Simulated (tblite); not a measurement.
## Geometry relaxation of C5H8FO

C5H8FO, multiplicity 2, computed with GFN2-xTB geometry optimisation, gas phase (tblite 0.8.0).

It belongs to a series of runs on one base structure; here: H removed from O.

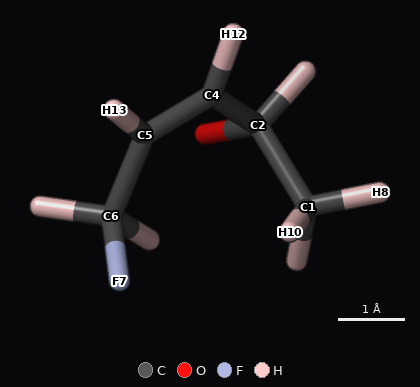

*The structure as given in the input (stick view, seen at a tilt; atoms are numbered from 1 in the order of the input).*

Bond lengths as drawn: C–C 1.32 to 1.51 Å, C–F 1.41 Å, C–H 1.08 to 1.13 Å and C–O 1.38 Å.

Input file
```
{"job": {"kind": "relax", "xc": "GFN2-xTB", "basis": "xTB"}, "charge": 0, "multiplicity": 2}
C     -1.426200     0.738700    -0.411600
C     -0.995600    -0.711200    -0.426500
O     -0.443100    -1.128300    -1.616500
C     -0.120500    -0.921900     0.754600
C      1.095400    -0.427700     0.904200
C      1.674000     0.408000    -0.162800
F      1.947400     1.656700     0.421900
H     -2.503200     0.827300    -0.094600
H     -1.282100     1.228500    -1.394800
H     -0.865000     1.344700     0.347400
H     -1.896300    -1.377500    -0.263700
H     -0.493900    -1.550700     1.601900
H      1.678300    -0.618300     1.795800
H      2.637400    -0.069900    -0.491100
H      0.989000     0.609500    -0.986300
```

The first line tells a small driver script what to run in tblite; the rest is the geometry in Å.

Run on 1 CPU thread, shared host.

Launched with:
```bash
OMP_NUM_THREADS=1 python <driver script> task.json out
```

Output
```
step      E/eV     max force
  0    -637.87824    2.928
  1    -638.12280    0.554
  2    -638.15806    0.568
  3    -638.19726    0.429
  4    -638.21579    0.338
  5    -638.22802    0.221
  6    -638.23492    0.236
  7    -638.24052    0.216
  8    -638.24567    0.232
  9    -638.25087    0.261
 10    -638.25588    0.205
 11    -638.26047    0.144
 12    -638.26509    0.176
 13    -638.26977    0.224
 14    -638.27386    0.194
 15    -638.27736    0.154
 16    -638.28178    0.181
 17    -638.28768    0.216
 18    -638.29488    0.234
 19    -638.30301    0.215
 20    -638.31125    0.291
 21    -638.31889    0.324
 22    -638.32850    0.326
 23    -638.34263    0.310
 24    -638.36043    0.357
 25    -638.38120    0.413
 26    -638.39971    0.504
 27    -638.40273    0.431
 28    -638.42391    0.382
 29    -638.43371    0.243
 30    -638.44887    0.224
 31    -638.45751    0.261
 32    -638.46499    0.182
 33    -638.46905    0.151
 34    -638.47183    0.140
 35    -638.47395    0.150
 36    -638.47731    0.137
 37    -638.48007    0.142
 38    -638.48243    0.133
 39    -638.48467    0.139
 40    -638.48769    0.153
 41    -638.49162    0.174
 42    -638.49553    0.193
 43    -638.49918    0.168
 44    -638.50265    0.174
 45    -638.50624    0.161
 46    -638.50968    0.140
 47    -638.51233    0.142
 48    -638.51458    0.133
 49    -638.51661    0.114
 50    -638.51856    0.098
 51    -638.52016    0.121
 52    -638.52180    0.114
 53    -638.52322    0.100
 54    -638.52468    0.093
 55    -638.52622    0.094
 56    -638.52803    0.121
 57    -638.52980    0.108
 58    -638.53200    0.118
 59    -638.53426    0.133
 60    -638.53710    0.160
 61    -638.53907    0.150
 62    -638.54154    0.119
 63    -638.54324    0.119
 64    -638.54471    0.093
 65    -638.54571    0.097
 66    -638.54623    0.051
 67    -638.54660    0.055
 68    -638.54691    0.042
 69    -638.54717    0.036
 70    -638.54740    0.035
 71    -638.54762    0.031
 72    -638.54782    0.031
 73    -638.54800    0.031
 74    -638.54820    0.031
 75    -638.54842    0.037
 76    -638.54861    0.027
 77    -638.54872    0.025
 78    -638.54881    0.027
 79    -638.54892    0.031
 80    -638.54906    0.029
 81    -638.54921    0.026
 82    -638.54932    0.020
 83    -638.54938    0.016
 84    -638.54943    0.014
 85    -638.54947    0.013
 86    -638.54950    0.013
 87    -638.54953    0.014
 88    -638.54956    0.015
 89    -638.54960    0.015
 90    -638.54963    0.014
 91    -638.54967    0.013
 92    -638.54970    0.016
 93    -638.54974    0.017
 94    -638.54979    0.018
 95    -638.54984    0.013
 96    -638.54988    0.017
 97    -638.54993    0.020
 98    -638.55000    0.022
 99    -638.55011    0.029
100    -638.55025    0.029
101    -638.55038    0.026
102    -638.55047    0.026
103    -638.55053    0.022
104    -638.55059    0.017
105    -638.55066    0.018
106    -638.55070    0.017
107    -638.55073    0.012
108    -638.55074    0.010
109    -638.55076    0.009
```

Trajectory as extended XYZ (Å, eV, eV/Å), 7 of the 110 frames kept, from step=0 to step=109
```
15
Properties=species:S:1:pos:R:3:forces:R:3 step=0 energy=-637.87824
C    -1.4262    0.7387   -0.4116   -1.2000   1.7890   0.4550
C    -0.9956   -0.7112   -0.4265    0.2300  -0.7070  -1.9280
O    -0.4431   -1.1283   -1.6165   -0.6250   0.5440   1.7020
C    -0.1205   -0.9219    0.7546    0.1850  -1.7770   2.3200
C     1.0954   -0.4277    0.9042   -0.4510  -0.3930  -0.4330
C     1.6740    0.4080   -0.1628    1.2690   0.4620   0.4340
F     1.9474    1.6567    0.4219    0.2810  -0.3810  -0.5210
H    -2.5032    0.8273   -0.0946    0.9050   0.0030  -0.5190
H    -1.2821    1.2285   -1.3948   -0.2690  -0.4150   0.5010
H    -0.8650    1.3447    0.3474   -0.3710  -0.5890  -0.6800
H    -1.8963   -1.3775   -0.2637    0.4340   0.2750  -0.1960
H    -0.4939   -1.5507    1.6019    0.0720   0.4870  -0.8930
H     1.6783   -0.6183    1.7958   -0.0590   0.1960  -0.1030
H     2.6374   -0.0699   -0.4911   -0.5870   0.7520  -0.0090
H     0.9890    0.6095   -0.9863    0.1870  -0.2470  -0.1290
15
Properties=species:S:1:pos:R:3:forces:R:3 step=18 energy=-638.29488
C    -1.5674    0.8014   -0.3903    0.0790  -0.2200   0.0130
C    -0.9834   -0.6517   -0.4073   -0.1360   0.1890  -0.0210
O    -0.3040   -0.9255   -1.5085   -0.0510   0.0500   0.0140
C    -0.1175   -0.9666    0.8240    0.0070   0.0830  -0.0800
C     1.1068   -0.4706    0.8985    0.0050   0.0340   0.1160
C     1.7537    0.3696   -0.1471   -0.0380  -0.1350  -0.0130
F     2.0333    1.6266    0.3423    0.0100  -0.0760  -0.0940
H    -2.6153    0.8257   -0.0928    0.1390  -0.0430  -0.0120
H    -1.4692    1.1918   -1.4056   -0.1100  -0.0160   0.1670
H    -0.9963    1.4396    0.2858   -0.0560  -0.1180  -0.0780
H    -1.8396   -1.3636   -0.3177    0.1090   0.0680  -0.1080
H    -0.4969   -1.6232    1.5898   -0.1270   0.0810   0.0060
H     1.6917   -0.6216    1.7929    0.0880  -0.0160   0.1100
H     2.7024   -0.0810   -0.4592    0.0590   0.0810  -0.0150
H     1.0972    0.4571   -1.0267    0.0230   0.0390  -0.0040
15
Properties=species:S:1:pos:R:3:forces:R:3 step=36 energy=-638.47731
C    -1.7640    0.7513   -0.3036    0.0620  -0.0580  -0.0060
C    -0.8715   -0.4937   -0.5101   -0.0110   0.0740   0.0170
O    -0.0584   -0.4092   -1.5722    0.0210  -0.0070  -0.0790
C    -0.1351   -0.7730    0.7990   -0.0570  -0.0610  -0.1080
C     1.1447   -0.4828    0.9513   -0.0130   0.0320   0.0200
C     1.9279    0.1631   -0.1328    0.0230   0.0230  -0.0320
F     2.1447    1.4891    0.1272    0.0520   0.0860   0.0330
H    -2.6606    0.4893    0.2451   -0.0740   0.0080   0.0860
H    -2.0367    1.1453   -1.2776   -0.0480  -0.0030  -0.0360
H    -1.2228    1.5224    0.2397    0.0230   0.0020  -0.0210
H    -1.5157   -1.3830   -0.6719   -0.0330  -0.0010   0.0140
H    -0.7334   -1.1754    1.5959   -0.0600  -0.0960   0.0740
H     1.6412   -0.6485    1.8980    0.0290   0.0750   0.0440
H     2.8990   -0.2808   -0.3542    0.0410  -0.1140  -0.0190
H     1.2364    0.0940   -1.0558    0.0430   0.0380   0.0110
15
Properties=species:S:1:pos:R:3:forces:R:3 step=54 energy=-638.52468
C    -1.8014    0.7149   -0.2841    0.0340  -0.0100  -0.0070
C    -0.8723   -0.4852   -0.5693    0.0110  -0.0210   0.0090
O    -0.0614   -0.3418   -1.6156   -0.0200   0.0140  -0.0160
C    -0.1477   -0.7834    0.7421   -0.0200   0.0100   0.0000
C     1.0975   -0.3907    0.9538    0.0110  -0.0840   0.0170
C     1.9643    0.1604   -0.1171    0.0230   0.0390   0.0150
F     2.4252    1.4158    0.1721    0.0240   0.0480   0.0710
H    -2.5601    0.4395    0.4430   -0.0210   0.0340  -0.0060
H    -2.2751    1.0414   -1.2056   -0.0140  -0.0400  -0.0090
H    -1.2084    1.5366    0.1110   -0.0310   0.0480  -0.0260
H    -1.5031   -1.3824   -0.7548    0.0010  -0.0280  -0.0210
H    -0.7500   -1.2243    1.5199   -0.0160   0.0290   0.0190
H     1.5282   -0.4446    1.9438    0.0610  -0.0090   0.0690
H     2.8430   -0.4619   -0.3159   -0.0200  -0.0320  -0.0800
H     1.3170    0.2137   -1.0451   -0.0240   0.0030  -0.0360
15
Properties=species:S:1:pos:R:3:forces:R:3 step=73 energy=-638.54800
C    -1.8588    0.6949   -0.3095   -0.0160   0.0030   0.0130
C    -0.8561   -0.4492   -0.5657   -0.0040   0.0180  -0.0040
O    -0.0364   -0.2409   -1.5945    0.0000  -0.0180  -0.0200
C    -0.1436   -0.7491    0.7516    0.0010   0.0000  -0.0140
C     1.1171   -0.4048    0.9663    0.0000  -0.0090   0.0050
C     1.9921    0.1487   -0.0958   -0.0120  -0.0050  -0.0090
F     2.6160    1.3012    0.2969    0.0210  -0.0120  -0.0010
H    -2.5189    0.4568    0.5192   -0.0190  -0.0160   0.0180
H    -2.4518    0.8666   -1.2039    0.0200  -0.0020  -0.0080
H    -1.3090    1.6045   -0.0783   -0.0120   0.0050  -0.0060
H    -1.4308   -1.3795   -0.7824   -0.0040   0.0030   0.0210
H    -0.7600   -1.1764    1.5273    0.0050   0.0140  -0.0130
H     1.5525   -0.4711    1.9555   -0.0020  -0.0090   0.0130
H     2.7680   -0.5513   -0.4266    0.0040   0.0250   0.0090
H     1.3154    0.3575   -0.9819    0.0180   0.0030  -0.0040
15
Properties=species:S:1:pos:R:3:forces:R:3 step=91 energy=-638.54967
C    -1.8859    0.6909   -0.3110   -0.0070   0.0000   0.0000
C    -0.8582   -0.4310   -0.5670   -0.0080  -0.0010   0.0050
O    -0.0452   -0.2204   -1.5974   -0.0010   0.0030   0.0080
C    -0.1411   -0.7287    0.7484    0.0020  -0.0110   0.0010
C     1.1260   -0.4077    0.9604    0.0030   0.0060   0.0040
C     2.0127    0.1387   -0.0962    0.0000   0.0030  -0.0080
F     2.6592    1.2733    0.3154    0.0070  -0.0040  -0.0060
H    -2.5401    0.4374    0.5189    0.0030  -0.0030  -0.0030
H    -2.4826    0.8430   -1.2066    0.0090   0.0090  -0.0040
H    -1.3604    1.6157   -0.0849   -0.0050   0.0000   0.0020
H    -1.4221   -1.3721   -0.7720    0.0080  -0.0100  -0.0020
H    -0.7604   -1.1461    1.5269   -0.0020   0.0050  -0.0030
H     1.5597   -0.4861    1.9499   -0.0050   0.0010   0.0040
H     2.7806   -0.5711   -0.4243   -0.0010  -0.0020  -0.0030
H     1.3534    0.3723   -0.9824   -0.0030   0.0040   0.0050
15
Properties=species:S:1:pos:R:3:forces:R:3 step=109 energy=-638.55076
C    -1.9088    0.6781   -0.3099    0.0010  -0.0050  -0.0020
C    -0.8548   -0.4195   -0.5648   -0.0020   0.0030   0.0040
O    -0.0445   -0.1870   -1.5918    0.0060  -0.0040   0.0010
C    -0.1374   -0.7067    0.7526   -0.0020  -0.0040   0.0020
C     1.1319   -0.3918    0.9630    0.0010  -0.0050   0.0010
C     2.0256    0.1272   -0.1008   -0.0030   0.0020  -0.0070
F     2.7264    1.2293    0.3086   -0.0020  -0.0040  -0.0040
H    -2.5916    0.3865    0.4833    0.0040  -0.0030   0.0040
H    -2.4704    0.8532   -1.2236   -0.0030   0.0010  -0.0080
H    -1.4081    1.6023   -0.0318   -0.0010   0.0050   0.0040
H    -1.3946   -1.3750   -0.7731    0.0000   0.0040  -0.0020
H    -0.7615   -1.1099    1.5346    0.0010   0.0040   0.0010
H     1.5621   -0.4590    1.9550   -0.0010   0.0010  -0.0030
H     2.7572   -0.6123   -0.4470   -0.0030   0.0030   0.0030
H     1.3640    0.3924   -0.9762    0.0040   0.0040   0.0060
```

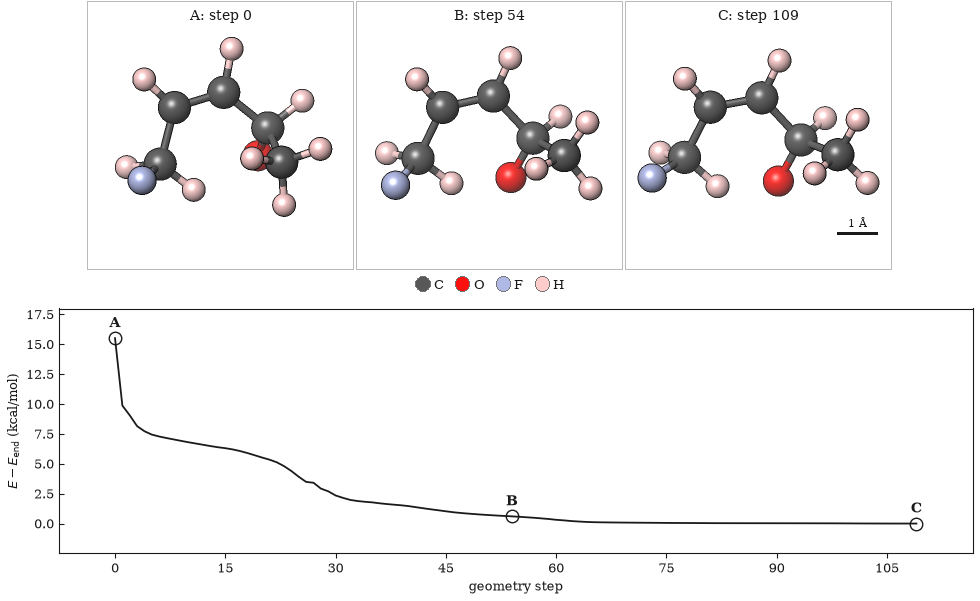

*Frames of the relaxation (ball-and-stick view, seen at a tilt) above the curves, on which the letters mark them (steps are counted from 0).*

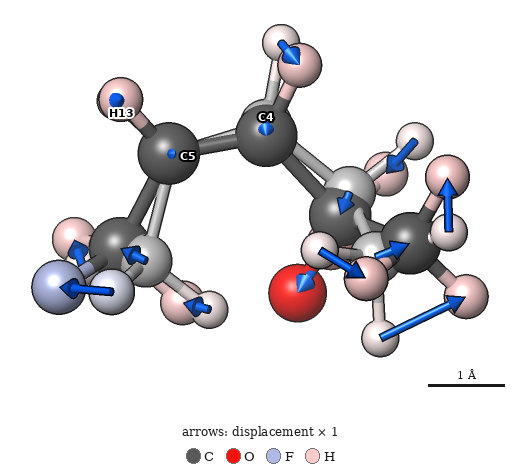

*Start (faint) and end (solid) with the displacements as blue arrows, at true length (ball-and-stick view, seen at a tilt). The two geometries are laid on each other by the best rigid fit.*

After 109 geometry steps the energy has fallen by 15.5 kcal/mol. The largest force component goes from 2.3 to 0.008 eV/Å. H9 moves most after the best rigid fit: 1.27 Å. Largest moves by element: H 1.27 Å, O 1.01 Å, F 0.88 Å, C 0.50 Å. Distances before and after: C2–O3 1.377 → 1.329 Å, C2–C4 1.485 → 1.527 Å, C4–H12 1.119 → 1.079 Å, C1–H8 1.126 → 1.086 Å. Among the angles that change: C5–C6–H15 113.9° → 106.6°, C5–C4–H12 115.6° → 121.9°, C5–C6–F7 106.2° → 112.1°. (Atoms are counted from 1 in the order of the input.)

Key numbers

| quantity | value |
| --- | --- |
| outcome | converged |
| total energy | −638.5508 eV |
| peak memory | 0.18 GiB |

Cost: the GFN2-xTB geometry optimisation behind this (15 atoms in its input) needed 0.43 s on one thread of Arm Neoverse V2. The machine was shared with other jobs.
